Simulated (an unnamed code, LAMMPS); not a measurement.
# Liquid Zn38Se23S15 at 2640 K (76 atoms): cheaper and dearer calculations compared, part 2 of 3

One fixed geometry of liquid Zn38Se23S15 at 2640 K (76 atoms) is solved on a ladder of settings. A setting counts as converged where the r.m.s. difference of forces stays under 1 % of the r.m.s. force.

unnamed code; Kohn-Sham DFT, PBE, PAW (set soft_2), plane waves.

The cell: 38 Zn, 23 Se and 15 S. The network of bonds at the start is that of the classical potential that made the cell. Only the Γ point is sampled in the main run, in a cell whose shortest periodic width is 12 Å.

So far. Step 4 (K-mesh 2×2×2): Forces differ from the reference by 97 meV/Å r.m.s., 12 % of their size, far over a tolerance of 1 %; the energy by -4.5 meV/atom and the pressure by -0.17 GPa. It took 8.1 min and 11 cycles; the reference's time can't be set against it, since the two runs asked for unlike analyses. This is the tighter run, so the reference isn't converged in this setting (nor is this run shown to be).

## (5) Cutoff 600 eV

A higher cutoff tests whether the basis of the reference is converged. It goes from 420 to 600 eV.

input.yaml

```yaml
crystal:
  lattice:
    - [11.9218, 0.0, 0.0]
    - [0.0, 11.9218, 0.0]
    - [0.0, 0.0, 11.9218]
  atoms:
    [... the 76 atom lines of step 3 ...]
kpoints:
  mp_grid: { grid: [1, 1, 1] }
hamiltonian:
  xc: pbe
scf:
  occupations: { method: fermi_dirac, width: 0.05 }
output:
  forces: true
  stress: true
  populations: true
  dos:
    method: { smearing: { sigma: 0.1 } }
    de: 0.1
    projected: { site_lists: { S: [S], Se: [Se], Zn: [Zn] } }
  eigenvalues: true
basis:
  ecutwfc: "600 eV"
```

On the command line:

```sh
$ dft run input.yaml --threads 4 --pin off --max-ram 15872MiB --backend cpu --events-out ev --progress --plain --runs-dir out
```

Numbers of over 12 decimals in the logs are rounded to 6 here.

The program printed:

```text
[...]
Crystal: 76 atoms, lattice volume = 1694.437 Å³
Basis set: ecut = 600 eV, 56619 PW (Γ), exchange–correlation on 192×192×192 points (8 copies of the dense FFT grid, shifted against one another)
Bands: 549, of which v1, the nominal top of the filled ones, is band 457 counted from 1 (456 counted from 0)
Symmetry: 1 space group operations
[...]
k-points: 1
[...]
SCF iter   1: F=—  HF=-265443.185072 eV  |F-HF|=—  |Δ(HF+E_count)|=         —  Δρ=4.02e-3  dr2=8.15e-1  ethr=1.77e-3  ⟨swp⟩=6.0  Hψ=2214  notcnv=0  defer=23
[...]
SCF iter  11: F=—  HF=-265443.076116 eV  |F-HF|=—  |Δ(HF+E_count)|=   1.17e-7  Δρ=3.39e-6  dr2=3.34e-7  ethr=1.32e-10  ⟨swp⟩=2.0  Hψ=787  notcnv=0  defer=64
SCF iter  12: F=-265443.076115 eV  HF=-265443.076115 eV  |F-HF|=4.94e-8  |Δ(HF+E_count)|=   2.49e-8  Δρ=1.39e-6  dr2=6.88e-8  ethr=1.09e-11  ⟨swp⟩=10.0  Hψ=2614  notcnv=0
SCF 1 converged in 12 iterations: F = -265443.076115 eV  dr2 = 6.88e-8
[...]
SCF converged after 12 iterations
Free energy (F): -265443.076115 eV
[...]
Internal energy: -265442.781020 eV  (E = F + TS)
E sigma→0 (E₀):  -265442.928568 eV
Entropy (-TS):   -0.295096 eV (-3.883 meV/atom)
Fermi energy:    6.943852 eV
[...]
Σ components = -265443.076115   (vs F -265443.076115, Δ=0.00e0)
--- Forces (eV/Å), atoms counted from 1 ---
  atom   1  Zn    -0.09690316     0.38401911     0.12451088
  atom   2  Zn    -1.64256263    -2.25964915    -0.49634307
  atom   3  Zn     0.23822630     0.18052004     0.11065597
  atom   4  Zn     0.62736947     0.67518239    -1.31416918
[...]
atom  76  S     -0.43385365    -1.71974531    -0.22754343
  max |Σ_I F_I| component: 3.65e-5 eV/Å
--- Stress (GPa, compression-positive) ---
       -0.919093       1.705628       0.437282
        1.705628      -1.488997      -0.593778
        0.437282      -0.593778      -0.913309
  P = ⅓ Tr σ = -1.1071 GPa (-11.071 kbar)
--- Band table (eV) ---
[...]
--- Löwdin populations: 76 sites ---
  site symbol       q [e]
     0     Zn     11.2122
     1     Zn     10.9054
     2     Zn     11.0300
[...]
75      S      6.9513
  spilling = 0.009719 (of n_electrons = 914.000000)
```

It took 76 s on 4 threads of Arm Neoverse V1, shared host; peak memory 4.1 GiB.

Forces differ from the reference by 0.44 meV/Å r.m.s., 0.054 % of their size, well within a tolerance of 1 %; the energy by -1.3 meV/atom. It took 76 s and 12 cycles; the reference's time can't be set against it, since the two runs asked for unlike analyses.

## (6) Spin polarised

Spin is switched on, but no starting moments are typed.

input.yaml, the sections that differ from step 5:

```yaml
scf:
  occupations: { method: fermi_dirac, width: 0.05 }
  lower_state_search: "off"
output:
  forces: true
  stress: true
  populations: true
  dos:
    method: { smearing: { sigma: 0.08 } }
    de: 0.1
    projected: { site_lists: { S: [S], Se: [Se], Zn: [Zn] } }
  eigenvalues: true
magnetization:
  spin_polarized: true
# crystal, kpoints, hamiltonian: as in step 5
# basis: removed
```

The program printed:

```text
[...]
Crystal: 76 atoms, lattice volume = 1694.437 Å³
Basis set: ecut = 420 eV, 33059 PW (Γ), exchange–correlation on 160×160×160 points (8 copies of the dense FFT grid, shifted against one another)
Bands: 549, of which v1, the nominal top of the filled ones, is band 457 counted from 1 (456 counted from 0)
Symmetry: 1 space group operations
[...]
k-points: 1
[...]
SCF iter   1: F=—  HF=-265481.521267 eV  |F-HF|=—  |Δ(HF+E_count)|=         —  Δρ=3.26e-2 (↑3.26e-2 ↓3.26e-2)  dr2=2.63e2  dr2_m=0.00e0  M=0.000 μB ∫|m|=0.000 μB  β_m=0.30  ethr=3.10e-3  ⟨swp⟩=6.0  Hψ=2208  notcnv=0  defer=3
[...]
spin=Collinear: Kerker preconditioning applied to the charge; magnetization (m = ρ↑ − ρ↓) channel mixes plain (no charge-response kernel on spin).
SCF iter   2: F=—  HF=-265460.119590 eV  |F-HF|=—  |Δ(HF+E_count)|=    2.14e1  Δρ=1.89e-2 (↑1.89e-2 ↓1.89e-2)  dr2=1.17e2  dr2_m=0.00e0  M=0.000 μB ∫|m|=0.000 μB  β_m=0.48  ethr=3.10e-3  ⟨swp⟩=2.0  Hψ=967  notcnv=0  defer=61
SCF iter   3: F=—  HF=-265445.647104 eV  |F-HF|=—  |Δ(HF+E_count)|=    1.45e1  Δρ=7.72e-3 (↑7.72e-3 ↓7.72e-3)  dr2=1.68e1  dr2_m=0.00e0  M=0.000 μB ∫|m|=0.000 μB  β_m=0.50  ethr=3.10e-3  ⟨swp⟩=3.0  Hψ=639  notcnv=0  defer=61
[...]
SCF iter  23: F=—  HF=-265442.975517 eV  |F-HF|=—  |Δ(HF+E_count)|=   6.27e-8  Δρ=6.61e-7 (↑6.61e-7 ↓6.61e-7)  dr2=1.13e-7  dr2_m=0.00e0  M=0.000 μB ∫|m|=0.000 μB  β_m=0.72  ethr=7.52e-11  ⟨swp⟩=2.0  Hψ=908  notcnv=0  defer=64
SCF iter  24: F=-265442.975517 eV  HF=-265442.975517 eV  |F-HF|=4.34e-8  |Δ(HF+E_count)|=   9.49e-9  Δρ=4.32e-7 (↑4.32e-7 ↓4.32e-7)  dr2=6.18e-8  dr2_m=0.00e0  M=0.000 μB ∫|m|=0.000 μB  ethr=1.09e-11  ⟨swp⟩=11.0  Hψ=2442  notcnv=0
SCF 1 converged in 24 iterations: F = -265442.975517 eV  dr2 = 6.18e-8
[...]
SCF converged after 24 iterations
Magnetization: 0.0000 μB (457.0000 up, 457.0000 down)
Absolute magnetization: 0.0000 μB (∫|ρ↑−ρ↓|)
[...]
Per-site moments (μB) at R_I (Å): [(0.0, 1.025223), (0.0, 0.906058), (0.0, 1.008991), (0.0, 0.952306), (0.0, 1.131407), (0.0, 0.992756), (0.0, 0.996881), (0.0, 1.012535), [...]
Free energy (F): -265442.975517 eV
[...]
Internal energy: -265442.680426 eV  (E = F + TS)
E sigma→0 (E₀):  -265442.827972 eV
Entropy (-TS):   -0.295091 eV (-3.883 meV/atom)
Fermi energy:    6.944596 eV
[...]
Σ components = -265442.975517   (vs F -265442.975517, Δ=0.00e0)
--- Forces (eV/Å), atoms counted from 1 ---
  atom   1  Zn    -0.09732260     0.38484419     0.12482630
  atom   2  Zn    -1.64264961    -2.25984543    -0.49599551
  atom   3  Zn     0.23797612     0.18046878     0.10982627
  atom   4  Zn     0.62792353     0.67567942    -1.31616618
[...]
atom  76  S     -0.43443417    -1.71947032    -0.22803610
  max |Σ_I F_I| component: 3.21e-5 eV/Å
--- Stress (GPa, compression-positive) ---
       -0.911095       1.705034       0.436645
        1.705034      -1.481555      -0.593706
        0.436645      -0.593706      -0.905196
  P = ⅓ Tr σ = -1.0993 GPa (-10.993 kbar)
--- Band table (eV) ---
[...]
--- Löwdin populations: 76 sites ---
  site symbol       q [e]    m [muB]
     0     Zn     11.2123     0.0000
     1     Zn     10.9055     0.0000
     2     Zn     11.0301     0.0000
[...]
75      S      6.9512     0.0000
  spilling = 0.009718 (of n_electrons = 914.000000)
```

Wall time 1.9 min (4 threads); peak memory 4.2 GiB; 7.4 min of CPU time.

The program notes that spin was on with no starting moments.

Keys that differ from the reference: magnetization.spin_polarized = true and scf.lower_state_search = "off".

Forces differ from the reference by 0.018 meV/Å r.m.s., 0.0023 % of their size. It took 1.9 min and 24 cycles; the reference's time can't be set against it, since the two runs asked for unlike analyses. The run ended on the unpolarised solution; from a start without moments that doesn't show that none is preferred.

Read from the output:

| Property | Result |
| --- | --- |
| free energy | -265442.9755 eV |
| free energy per atom | -3492.6707 eV/atom |
| SCF cycles | 24 |
| pressure | -1.099 GPa |
| r.m.s. force component | 0.8198 eV/Å |
| longest force | 4.608 eV/Å |
| Fermi energy | 6.945 eV |
| levels partly filled by over 2 per cent | 14 |
| spilling of the projection | 0.009718 |

Length of the force by element:

| element | coordination | atoms | mean length of the force (eV/Å) | spread | least | most |
| --- | --- | --- | --- | --- | --- | --- |
| S | all | 15 | 1.29 | 0.452 | 0.518 | 1.91 |
| Se | all | 23 | 1.22 | 0.891 | 0.435 | 4.55 |
| Zn | all | 38 | 1.09 | 0.852 | 0.102 | 4.61 |

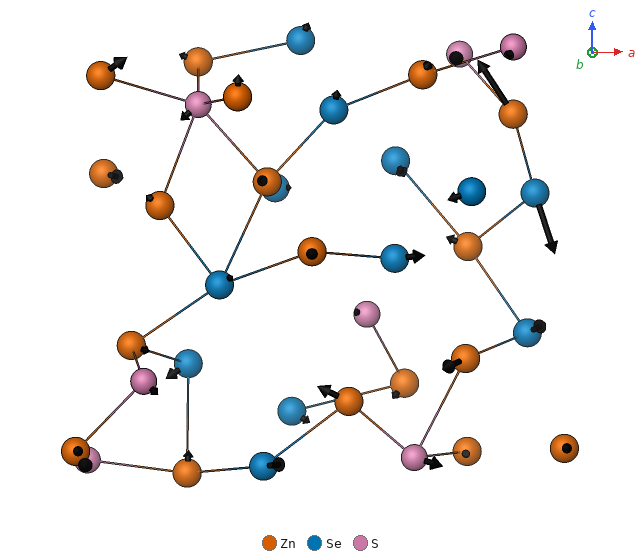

Forces as arrows; the longest in the cell is 4.61 eV/Å. Drawn is a slice 6 Å thick, seen along the normal of the ac plane. Bonds to atoms that aren't drawn are left out.

States in the cell by windows of 1 eV, zero at the Fermi level; the larger projections on atomic orbitals stand beside the total:

| from (eV) | to (eV) | total up | total down | Zn d | Se p | S p | Zn s | Se s |
| --- | --- | --- | --- | --- | --- | --- | --- | --- |
| -14 | -13 | 14.9 | 14.9 | 0.6 | 0.4 | 0.2 | 2.9 | 12.5 |
| -13 | -12 | 15.6 | 15.6 | 0.8 | 0.5 | 0.2 | 1.3 | 18.7 |
| -12 | -11 | 5.4 | 5.4 | 0.2 | 0.2 | 0.1 | 0.3 | 7.4 |
| -11 | -9 | 0.0 | 0.0 | 0.0 | 0.0 | 0.0 | 0.0 | 0.0 |
| -9 | -8 | 2.8 | 2.8 | 5.0 | 0.4 | 0.0 | 0.2 | 0.0 |
| -8 | -7 | 126.0 | 126.0 | 239.5 | 3.8 | 5.1 | 2.3 | 0.5 |
| -7 | -6 | 63.2 | 63.2 | 120.4 | 1.7 | 1.7 | 1.6 | 0.5 |
| -6 | -5 | 16.2 | 16.2 | 4.9 | 8.2 | 8.3 | 9.4 | 0.7 |
| -5 | -4 | 16.6 | 16.6 | 2.3 | 12.4 | 10.2 | 6.7 | 0.6 |
| -4 | -3 | 19.6 | 19.6 | 1.9 | 17.5 | 14.5 | 3.0 | 0.5 |
| -3 | -2 | 24.0 | 24.0 | 1.8 | 23.3 | 17.3 | 2.8 | 0.5 |
| -2 | -1 | 20.0 | 20.0 | 1.0 | 22.7 | 11.2 | 2.7 | 0.4 |
| -1 | 0 | 15.1 | 15.1 | 0.4 | 17.4 | 5.7 | 4.1 | 0.3 |
| 0 | 1 | 14.0 | 14.0 | 0.3 | 11.9 | 4.1 | 7.7 | 0.2 |
| 1 | 2 | 13.9 | 13.9 | 0.2 | 6.4 | 3.5 | 11.1 | 0.2 |
| 2 | 3 | 12.7 | 12.7 | 0.1 | 3.5 | 2.5 | 8.2 | 0.2 |
| 3 | 4 | 14.5 | 14.5 | 0.1 | 1.9 | 1.3 | 3.4 | 0.1 |
| 4 | 5 | 17.3 | 17.3 | 0.0 | 1.4 | 0.9 | 2.3 | 0.1 |

The curve was stored every 0.100 eV, coarse against its broadening of 0.08 eV, so these counts are rough.

Between -26 and -14 eV lie 4 more states.

The stored curve holds about 683 of the 914 electrons; the rest, give or take the few that broadening carries across the Fermi level, lie in deeper levels below its range.

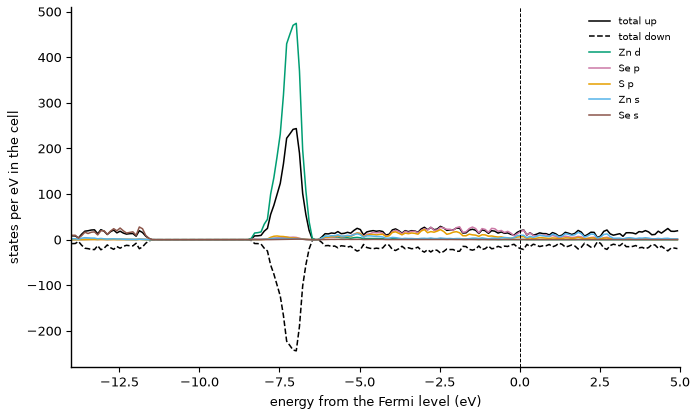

Total and projected density of states, with the broadening of the input. Down spins are drawn downwards.

The levels nearest the highest filled one (over half full), pooled over k-points and spins:

| level less the highest filled one (eV) | occupation |
| --- | --- |
| -0.109 | 0.945 |
| -0.109 | 0.945 |
| -0.0432 | 0.821 |
| -0.0432 | 0.821 |
| 0 | 0.659 |
| 0 | 0.659 |
| 0.0827 | 0.27 |
| 0.0827 | 0.27 |
| 0.119 | 0.151 |
| 0.119 | 0.151 |
| 0.147 | 0.092 |
| 0.147 | 0.092 |

## (7) Support functions low

With localised support functions most steps grow linearly with size, though the diagonalisation grows faster unless the density matrix is cut; this run measures error and cost at this size.

This step: Kohn-Sham DFT, PBE, PAW (set soft_2), localised support functions (low) (unnamed code).

input.yaml, the sections that differ from step 6:

```yaml
scf:
  occupations: { method: fermi_dirac, width: 0.05 }
  eigensolver: { kind: { support_functions: { accuracy: low } } }
  max_iter: 150
output:
  forces: true
  stress: true
  populations: true
  dos:
    method: { smearing: { sigma: 0.1 } }
    de: 0.1
    projected: { site_lists: { S: [S], Se: [Se], Zn: [Zn] } }
# crystal, kpoints, hamiltonian: as in step 6
# magnetization: removed
```

The program printed:

```text
Warning: scf.eigensolver.kind.support_functions: disabling space-group detection — the functions' gradient is summed over unrotated k-points, so no spatial operation reduces the k-mesh or symmetrises the density; time reversal is kept, so that k and −k are solved as one point where they differ and the mesh holds both, and exact exchange and, on two spinor components, a DFT+U term hold to it where the run has them: [...]
settings of this run that can trade accuracy for cost: scf.eigensolver.kind.support_functions; scf.eigensolver.kind.support_functions.accuracy: low [...]
[...]
Crystal: 76 atoms, lattice volume = 1694.437 Å³
Basis set: ecut = 420 eV, 33059 PW (Γ), exchange–correlation on 160×160×160 points (8 copies of the dense FFT grid, shifted against one another)
Bands: 549, of which v1, the nominal top of the filled ones, is band 457 counted from 1 (456 counted from 0)
Symmetry: 1 space group operations
k-points: 1
[...]
SCF iter   1: F=—  HF=-265406.604254 eV  |F-HF|=—  |Δ(HF+E_count)|=         —  Δρ=6.40e-2  dr2=1.47e2  ethr=1.00e-1
[...]
SCF iter  16: F=—  HF=-265443.027876 eV  |F-HF|=—  |Δ(HF+E_count)|=   4.47e-3  Δρ=4.31e-5  dr2=3.99e-5  ethr=7.91e-9  κ⁻¹=3.4e-4(r=7)
SCF iter  17: F=-265443.031597 eV  HF=-265443.031609 eV  |F-HF|=1.21e-5  |Δ(HF+E_count)|=   3.73e-3  Δρ=2.23e-5  dr2=1.14e-5  ethr=4.37e-9
SCF 1 converged in 17 iterations: F = -265443.091224 eV  dr2 = 1.14e-5
[...]
output.dos: on the support functions the solved levels are converged up to 4.227 eV from the Fermi level, so that the curves end at 3.619 eV, below the run's highest bands: a larger scf.n_extra_bands or scf.max_iter (beside forces or a stress its default or more) can extend them
SCF converged after 17 iterations
Stability not checked: this state was not tested for a lower state beside it, because the mixer in use, unlike msr1, does not test its closes by its own steps (another_mixer; see scf.mixing.algorithm and scf.lower_state_search)
Free energy (F): -265443.091224 eV
[...]
Internal energy: -265442.797238 eV  (E = F + TS)
E sigma→0 (E₀):  -265442.944231 eV
Entropy (-TS):   -0.293986 eV (-3.868 meV/atom)
Fermi energy:    6.944342 eV
[...]
Σ components = -265443.091224   (vs F -265443.091224, Δ=0.00e0)
--- Forces (eV/Å), atoms counted from 1 ---
  atom   1  Zn    -0.09756730     0.38371342     0.12423248
  atom   2  Zn    -1.64269729    -2.26012455    -0.49715911
  atom   3  Zn     0.23741480     0.18077696     0.11095275
  atom   4  Zn     0.62684074     0.67573661    -1.31371365
[...]
atom  76  S     -0.43307029    -1.71894999    -0.22756687
  max |Σ_I F_I| component: 8.03e-3 eV/Å
--- Stress (GPa, compression-positive) ---
       -0.906072       1.705960       0.437433
        1.705960      -1.475493      -0.593829
        0.437434      -0.593830      -0.901430
  P = ⅓ Tr σ = -1.0943 GPa (-10.943 kbar)
--- Band table (eV) ---
[...]
guard bands above this table: 34 of the run's 549 bands (output.publish_guard_bands: true publishes all)
--- Löwdin populations: 76 sites ---
  site symbol       q [e]
     0     Zn     11.2123
     1     Zn     10.9054
     2     Zn     11.0300
[...]
75      S      6.9513
  spilling = 0.009717 (of n_electrons = 914.000000)
[...]
```

It took 4 min on 4 threads; peak memory 3.1 GiB; 16 min of CPU time.

The program notes that the band table was not solved further than the SCF left it and it switched symmetry off.

Keys that differ from the reference: support_functions.accuracy = "low" and scf.max_iter = 150.

Forces differ from the reference by 0.81 meV/Å r.m.s., 0.098 % of their size, well within a tolerance of 1 %; the energy by -1.5 meV/atom. It took 4 min and 17 cycles; the reference's time can't be set against it, since the two runs asked for unlike analyses.

## (8) Own harder PAW set (660 eV)

The potentials are swapped, which tests an error that a higher cutoff doesn't remove. The valence count goes from 914 to 1218 electrons, so the frozen core changes too. Besides, the cutoff goes from 420 to 660 eV.

This step: Kohn-Sham DFT, PBE, PAW (dft set), plane waves (unnamed code).

input.yaml, the sections that differ from step 7:

```yaml
hamiltonian:
  xc: pbe
  pseudopotentials: { kind: paw, source: dft }
scf:
  occupations: { method: fermi_dirac, width: 0.05 }
output:
  forces: true
  stress: true
  populations: true
  dos:
    method: { smearing: { sigma: 0.1 } }
    de: 0.1
    projected: { site_lists: { S: [S], Se: [Se], Zn: [Zn] } }
  eigenvalues: true
# crystal, kpoints: as in step 7
```

The program printed:

```text
[...]
Crystal: 76 atoms, lattice volume = 1694.437 Å³
Basis set: ecut = 660 eV, 65117 PW (Γ), exchange–correlation on 240×240×240 points (8 copies of the dense FFT grid, shifted against one another)
Bands: 731, of which v1, the nominal top of the filled ones, is band 609 counted from 1 (608 counted from 0)
Symmetry: 1 space group operations
[...]
k-points: 1
[...]
SCF iter   1: F=—  HF=-423765.074452 eV  |F-HF|=—  |Δ(HF+E_count)|=         —  Δρ=1.03e-1  dr2=5.55e2  ethr=3.10e-3  ⟨swp⟩=6.0  Hψ=2622  notcnv=0  defer=78
[...]
SCF iter  16: F=—  HF=-423679.501119 eV  |F-HF|=—  |Δ(HF+E_count)|=   9.21e-8  Δρ=2.91e-6  dr2=2.48e-7  ethr=5.77e-11  ⟨swp⟩=2.0  Hψ=1240  notcnv=0  defer=94
SCF iter  17: F=-423679.501119 eV  HF=-423679.501119 eV  |F-HF|=5.41e-8  |Δ(HF+E_count)|=   2.71e-8  Δρ=1.66e-6  dr2=6.77e-8  ethr=8.21e-12  ⟨swp⟩=12.0  Hψ=3879  notcnv=0
SCF 1 converged in 17 iterations: F = -423679.501119 eV  dr2 = 6.77e-8
[...]
SCF converged after 17 iterations
Free energy (F): -423679.501119 eV
[...]
Internal energy: -423679.206180 eV  (E = F + TS)
E sigma→0 (E₀):  -423679.353650 eV
Entropy (-TS):   -0.294939 eV (-3.881 meV/atom)
Fermi energy:    8.177865 eV
[...]
Σ components = -423679.501119   (vs F -423679.501119, Δ=0.00e0)
--- Forces (eV/Å), atoms counted from 1 ---
  atom   1  Zn    -0.09695713     0.38502833     0.12357621
  atom   2  Zn    -1.64278724    -2.25813542    -0.49486150
  atom   3  Zn     0.23765125     0.17950404     0.10943780
  atom   4  Zn     0.62851124     0.67627281    -1.31500245
[...]
atom  76  S     -0.43515573    -1.71828552    -0.22868114
  max |Σ_I F_I| component: 1.55e-4 eV/Å
--- Stress (GPa, compression-positive) ---
       -0.899426       1.703773       0.436998
        1.703773      -1.471513      -0.594287
        0.436998      -0.594287      -0.894492
  P = ⅓ Tr σ = -1.0885 GPa (-10.885 kbar)
--- Band table (eV) ---
[...]
--- Löwdin populations: 76 sites ---
  site symbol       q [e]
     0     Zn     19.2132
     1     Zn     18.9128
     2     Zn     19.0345
[...]
75      S      6.9391
  spilling = 0.007458 (of n_electrons = 1218.000000)
```

Elapsed: 3 min, on 4 threads; peak memory 6.1 GiB; 12 min of CPU time.

Keys that differ from the reference: hamiltonian.pseudopotentials.kind = "paw" and hamiltonian.pseudopotentials.source = "dft".

Forces differ from the reference by 1.0 meV/Å r.m.s., 0.12 % of their size. It took 3 min and 17 cycles; the reference's time can't be set against it, since the two runs asked for unlike analyses.

(Part 2 of 3 ends here.)

[Logs are printed without paths, hosts, clocks, repeated set-up lines and the standing remarks that a program may print on its own settings, such as how far it seeks lower states.]

[Hosts, paths, dates, database ids (printed as entryN), source tags and the programs' standing remarks are cut or masked in the printed files.]
